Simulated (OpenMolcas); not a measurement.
# A workflow on [C2H2AgN2O2]2− (trans-[Ag(CN)2(OH)2]2-)

Aim: a series of 8 runs (ROHF/ANO-R0, CASSCF(15,8)/ANO-R1, CASPT2(15,8)/ANO-R1, PC-NEVPT2(15,8)/ANO-R1, MC-PDFT[ftBLYP](15,8)/ANO-R1, SC-NEVPT2(15,8)/ANO-R1) of [C2H2AgN2O2]2− (trans-[Ag(CN)2(OH)2]2-). 

The calculation is run with OpenMolcas 26.06.

**1. The system as given**

[C2H2AgN2O2]2− has 9 atoms, charge -2, and is taken as a doublet. SMILES: `N#[C][Ag-2]([OH])([OH])[C]#N`. The shape comes from GFN2-xTB, which is rough for such elements, and wasn't checked as a minimum. This is one conformer, not always the lowest.

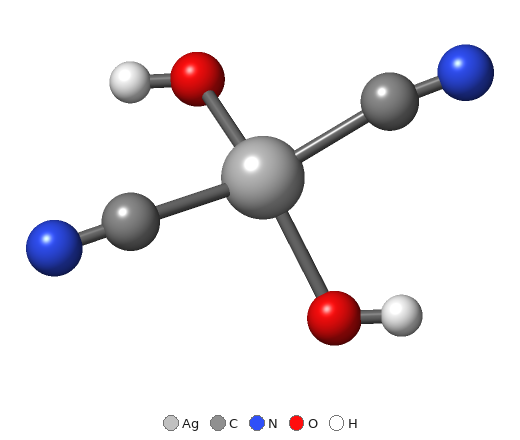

The structure, seen from a chosen angle (silver light grey, carbon grey, nitrogen blue, oxygen red, hydrogen white).

**2. A single-point energy at ROHF/ANO-R0 (sfX2C) (run 1)**

Input file struct.xyz:

```xyz
9

Ag    -0.010210     0.015890     0.081500
C      1.864150    -0.334150     1.054300
N      2.931610    -0.699000     1.326880
O      0.590560     1.835160    -1.105970
H     -0.137810     2.411950    -1.346290
C     -2.043680     0.652870     0.273380
N     -3.113210     1.046490     0.053740
O     -0.401630    -2.172290    -0.288900
H      0.320220    -2.756930    -0.048620
```

Input file step1.input:

```
&GATEWAY
  Coord=struct.xyz
  Basis=ANO-R0
  Group=NoSym

&SEWARD

&SCF
  UHF
  Charge=-2
  Spin=2
  PrOrbitals=0

&RASSCF
  FileOrb=$Project.UnaOrb
  Spin=2
  Nactel=1 0 0
  Inactive=46
  Ras2=1
  OutOrbitals=Canonical
  OrbListing=Few
```

On the command line:

```
$ export MOLCAS_MEM=1860
$ pymolcas step1.input > step1.log
```

What it wrote:

```text
--- Start Module: gateway ---
[...]
--- Stop Module: gateway /rc=_RC_ALL_IS_WELL_ ---
[...]
      Basis functions           56
[...]
--- Start Module: scf ---
[...]
       Convergence after  38 Iterations
[...]
::    Total SCF energy                              -5647.4745550167
[...]
      Total spin, S                                     0.5047712970
[...]
--- Stop Module: scf /rc=_RC_ALL_IS_WELL_ ---
[...]
--- Start Module: rasscf ---
[...]
      Number of active orbitals                  1
[...]
      Spin quantum number                      0.5
[...]
      Active orbitals                            1
[...]
      Number of CSFs                             1
[...]
      Number of root(s) required                 1
[...]
      Convergence after  9 iterations
[...]
      printout of CI-coefficients larger than  0.05 for root  1
      energy=   -5647.473184
      conf/sym  1     Coeff  Weight
             1  u   1.00000 1.00000
      Natural orbitals and occupation numbers for root  1
      sym 1:   1.000000
      ************************************************************************************************************************
      *                                                    Final results                                                     *
[...]
::    RASSCF root number  1 Total energy:  -5647.47318432
[...]
      Total electronic charge=   93.000000
      Total            charge=   -2.000000
[...]
      Dipole Moment (debye):
      Origin of the operator (angstrom)=   -0.0134    0.0241    0.1050
                   X=  3.3351E-01               Y=  8.9893E+00               Z= -3.1736E+00           Total=  9.5389E+00
      Center of Charge (angstrom)
[...]
--- Stop Module: rasscf /rc=_RC_ALL_IS_WELL_ ---
[...]
```

Run time: 14 s. Hardware: 1 thread of Arm Neoverse V1, shared host; peak memory 0.41 GiB.

**3. The vertical excitations at CASSCF(15,8)/ANO-R1 (sfX2C, RICD fitting, 5 states averaged) (run 2)**

struct.xyz is that of step 2.

Input file step2.inp:

```
* C2H2AgN2O2 CASSCF

&GATEWAY
  COORD=struct.xyz
  BASIS=ANO-R0
  GROUP=NoSym

&SEWARD

&RASSCF
  FILEORB=$CurrDir/step1.RasOrb
  ALTER=5
  1 33 40
  1 34 44
  1 35 45
  1 36 46
  1 37 47
  SPIN=2
  NACTEL=15 0 0
  INACTIVE=39
  RAS2=8
  CIROOT=5 5 1
  ORBLISTING=Nothing
>>> COPY $Project.RunFile RUNFIL1
>>> COPY $Project.RasOrb INPORB

&GATEWAY
  COORD=struct.xyz
  BASIS=ANO-R1
  GROUP=NoSym
  RICD

&SEWARD
>>> COPY $Project.RunFile RUNFIL2

&EXPBAS

&RASSCF
  FILEORB=$Project.ExpOrb
  SPIN=2
  NACTEL=15 0 0
  INACTIVE=39
  RAS2=8
  CIROOT=5 5 1
  ORBLISTING=Few
  ORBAPPEAR=Compact
```

On the command line:

```
$ export MOLCAS_MEM=1860
$ pymolcas step2.inp > step2.log
```

What it wrote, cut to the lines that bear on the results:

```text
[...]
      Basis functions           56
[...]
      Number of active orbitals                  8
[...]
      Spin quantum number                      0.5
[...]
      Active orbitals                            8
[...]
      Number of CSFs                             8
[...]
      Number of root(s) required                 5
[...]
      Convergence after 33 iterations
[...]
      printout of CI-coefficients larger than  0.05 for root  1
      energy=   -5647.434788
      conf/sym  11111111     Coeff  Weight
             1  2222222u   0.64735 0.41906
             4  2222u222  -0.75061 0.56341
             8  u2222222   0.13035 0.01699
[...]
      Natural orbitals and occupation numbers for root  1
      sym 1:   2.000000   2.000000   2.000000   2.000000   1.000000   2.000000   2.000000   2.000000
      Natural orbitals and occupation numbers for root  2
      sym 1:   1.000000   2.000000   2.000000   2.000000   2.000000   2.000000   2.000000   2.000000
      Natural orbitals and occupation numbers for root  3
      sym 1:   2.000000   2.000000   2.000000   2.000000   2.000000   1.000000   2.000000   2.000000
[...]
::    RASSCF root number  1 Total energy:  -5647.43478825
::    RASSCF root number  2 Total energy:  -5647.41692639
[...]
      Basis functions          134
[...]
      Convergence after 35 iterations
[...]
      Natural orbitals and occupation numbers for root  2
      sym 1:   2.000000   2.000000   2.000000   2.000000   2.000000   1.000000   2.000000   2.000000
      Natural orbitals and occupation numbers for root  3
      sym 1:   1.000000   2.000000   2.000000   2.000000   2.000000   2.000000   2.000000   2.000000
      Natural orbitals and occupation numbers for root  4
      sym 1:   2.000000   2.000000   2.000000   1.000000   2.000000   2.000000   2.000000   2.000000
      Natural orbitals and occupation numbers for root  5
      sym 1:   2.000000   2.000000   2.000000   2.000000   2.000000   2.000000   1.000000   2.000000
      ************************************************************************************************************************
      *                                                    Final results                                                     *
[...]
::    RASSCF root number  2 Total energy:  -5648.45890002
::    RASSCF root number  3 Total energy:  -5648.44732240
::    RASSCF root number  4 Total energy:  -5648.44226635
::    RASSCF root number  5 Total energy:  -5648.43721272
[...]
```

Wall time 71 s (1 thread of Arm Neoverse V1, shared host); peak memory 0.41 GiB.

The roots found:

| excited state | energy (eV) |
| --- | --- |
| 1 | 1.484 |
| 2 | 1.799 |
| 3 | 1.936 |
| 4 | 2.074 |

Runs 3 to 5 aren't shown in full; the table further down has their settings and results.

**4. The excited states at MC-PDFT[ftBLYP](15,8)/ANO-R1 (sfX2C, RICD fitting, 5 states averaged) (run 6)**

struct.xyz is that of step 3.

Input file step6.inp:

```
&GATEWAY
Coord = struct.xyz
Basis = ANO-R1
Group = NoSym
RICD
&SEWARD
&RASSCF
FileOrb = $CurrDir/step2.RasOrb
Spin = 2
Nactel = 15 0 0
Inactive = 39
Ras2 = 8
CIRoot = 5 5 1
OrbListing = Few
OrbAppear = Compact
&MCPDFT
KSDFT = FT:BLYP
```

On the command line:

```
$ export MOLCAS_MEM=1860
$ pymolcas step6.inp > step6.log
```

What it wrote, cut to the lines that bear on the results:

```text
[...]
      Basis functions          134
[...]
      Number of active orbitals                  8
[...]
      Spin quantum number                      0.5
[...]
      Active orbitals                            8
[...]
      Number of CSFs                             8
[...]
      Number of root(s) required                 5
[...]
      Convergence after  4 iterations
[...]
      printout of CI-coefficients larger than  0.05 for root  1
      energy=   -5648.513419
      conf/sym  11111111     Coeff  Weight
             1  2222222u  -0.84878 0.72043
             2  222222u2  -0.08528 0.00727
             3  22222u22   0.29867 0.08921
             5  222u2222   0.42602 0.18149
[...]
      Natural orbitals and occupation numbers for root  1
      sym 1:   2.000000   2.000000   2.000000   2.000000   2.000000   2.000000   2.000000   1.000000
      Natural orbitals and occupation numbers for root  2
      sym 1:   2.000000   2.000000   2.000000   2.000000   2.000000   1.000000   2.000000   2.000000
      Natural orbitals and occupation numbers for root  3
      sym 1:   2.000000   2.000000   2.000000   1.000000   2.000000   2.000000   2.000000   2.000000
      Natural orbitals and occupation numbers for root  4
      sym 1:   1.000000   2.000000   2.000000   2.000000   2.000000   2.000000   2.000000   2.000000
      Natural orbitals and occupation numbers for root  5
      sym 1:   2.000000   2.000000   2.000000   2.000000   2.000000   2.000000   1.000000   2.000000
      ************************************************************************************************************************
      *                                                    Final results                                                     *
[...]
::    RASSCF root number  1 Total energy:  -5648.51341872
::    RASSCF root number  2 Total energy:  -5648.45889991
[...]
      Total electronic charge=   93.000000
      Total            charge=   -2.000000
[...]
      Dipole Moment (debye):
      Origin of the operator (angstrom)=   -0.0134    0.0241    0.1050
                   X= -1.8760E-01               Y=  2.5739E-01               Z=  1.3371E+00           Total=  1.3745E+00
      Center of Charge (angstrom)
[...]
::    MCPDFT root number  2 Total energy:  -5653.57441014
::    MCPDFT root number  3 Total energy:  -5653.54785825
::    MCPDFT root number  4 Total energy:  -5653.53642655
::    MCPDFT root number  5 Total energy:  -5653.53498789
[...]
```

It took 47 s on 1 thread of Arm Neoverse V1, shared host; peak memory 0.28 GiB.

The roots found:

| excited state | energy (eV) |
| --- | --- |
| 1 | 1.764 |
| 2 | 2.486 |
| 3 | 2.797 |
| 4 | 2.837 |

Run 7 isn't shown in full; the table further down has it.

**5. A single-point energy at SC-NEVPT2(15,8)/ANO-R1 (sfX2C, RICD fitting, pt2 variant SC-NEVPT2) (run 8)**

struct.xyz is that of step 4.

Input file step8.inp:

```
* C2H2AgN2O2 NEVPT2
>>> EXPORT MOLCAS_PRINT=2

&GATEWAY
 COORD=struct.xyz
 BASIS=ANO-R1
 GROUP=NoSym
 RICD

&SEWARD

&RASSCF
 FILEORB=$CurrDir/step2.RasOrb
 SPIN=2
 NACTEL=15 0 0
 INACTIVE=39
 RAS2=8
 ORBLISTING=Few
 ORBAPPEAR=Compact

&CASPT2
 SC-NEVPT2
```

On the command line:

```
$ export MOLCAS_MEM=1860
$ pymolcas step8.inp > step8.log
```

What it wrote:

```text
--- Start Module: gateway ---
[...]
--- Stop Module: gateway /rc=_RC_ALL_IS_WELL_ ---
[...]
      Basis functions          134
[...]
--- Start Module: rasscf ---
[...]
      Number of active orbitals                  8
[...]
      Spin quantum number                      0.5
[...]
      Active orbitals                            8
[...]
      Number of CSFs                             8
[...]
      Number of root(s) required                 1
[...]
 ###    WARNING: Problems in orbital optimization.                           ###
 ###############################################################################
  Warning: In symmetry  1, orbital p=  41 has diagonal density matrix element D(p,p) close to two. (2 - D(p,p))=  0.000000E+00
[...]
      Convergence after 12 iterations
[...]
      printout of CI-coefficients larger than  0.05 for root  1
      energy=   -5648.517296
      conf/sym  11111111     Coeff  Weight
             1  2222222u   1.00000 1.00000
      Natural orbitals and occupation numbers for root  1
      sym 1:   2.000000   2.000000   2.000000   2.000000   2.000000   2.000000   2.000000   1.000000
      ************************************************************************************************************************
      *                                                    Final results                                                     *
[...]
::    RASSCF root number  1 Total energy:  -5648.51729587
[...]
      Total electronic charge=   93.000000
      Total            charge=   -2.000000
[...]
      Dipole Moment (debye):
      Origin of the operator (angstrom)=   -0.0134    0.0241    0.1050
                   X= -1.4037E-01               Y=  1.7540E-01               Z=  9.6003E-01           Total=  9.8596E-01
      Center of Charge (angstrom)
[...]
--- Stop Module: rasscf /rc=_RC_ALL_IS_WELL_ ---
[...]
--- Start Module: caspt2 ---
[...]
      E2 (Variational):          -1.3871774293
[...]
      E2 (Variational):          -1.3864082640
      Total energy:           -5649.9037041329
[...]
      Reference weight:           0.69864
[...]
::    SC-NEVPT2 Root  1     Total energy:  -5649.90370413
[...]
--- Stop Module: caspt2 /rc=_RC_ALL_IS_WELL_ ---
[...]
```

Wall time 38 s (1 thread of Arm Neoverse V1, shared host); peak memory 0.28 GiB.

**6. The series**

| run | level | integral approximation | task | energy (Eh) | wall time |
| --- | --- | --- | --- | --- | --- |
| 1 | ROHF/ANO-R0 (sfX2C) | none | energy | -5647.473184 | 14 s |
| 2 | CASSCF(15,8)/ANO-R1 (sfX2C, RICD fitting, 5 states averaged) | RICD | excited | -5648.513419 | 71 s |
| 3 | CASSCF(15,8)/ANO-R1 (sfX2C, RICD fitting, multiplet size 2, 5 states averaged) | RICD | magnetism | -5648.513419 | 29 s |
| 4 | CASPT2(15,8)/ANO-R1 (sfX2C, RICD fitting, ipea shift 0.25 Eh, multiplet size 2, pt2 variant SS, 5 states averaged) | RICD | magnetism | -5649.938782 | 76 s |
| 5 | PC-NEVPT2(15,8)/ANO-R1 (sfX2C, RICD fitting, pt2 variant QD-PC-NEVPT2, 5 states averaged) | RICD | excited | -5649.899511 | 59 s |
| 6 | MC-PDFT[ftBLYP](15,8)/ANO-R1 (sfX2C, RICD fitting, 5 states averaged) | RICD | excited | -5653.639232 | 47 s |
| 7 | CASPT2(15,8)/ANO-R1 (sfX2C, RICD fitting, ipea shift 0.25 Eh, pt2 variant SS) | RICD | energy | -5649.943904 | 42 s |
| 8 | SC-NEVPT2(15,8)/ANO-R1 (sfX2C, RICD fitting, pt2 variant SC-NEVPT2) | RICD | energy | -5649.903704 | 38 s |

**7. Summary of results**

| quantity | value |
| --- | --- |
| run 8, SC-NEVPT2(15,8)/ANO-R1: total energy | -5649.90370 Eh |

In run 1 the basis is minimal, so the values are rough. All runs together took 6.2 min, the longest 76 s.

A small anion of this charge may not be bound in the gas phase; the finite basis can hold electrons that would leave.
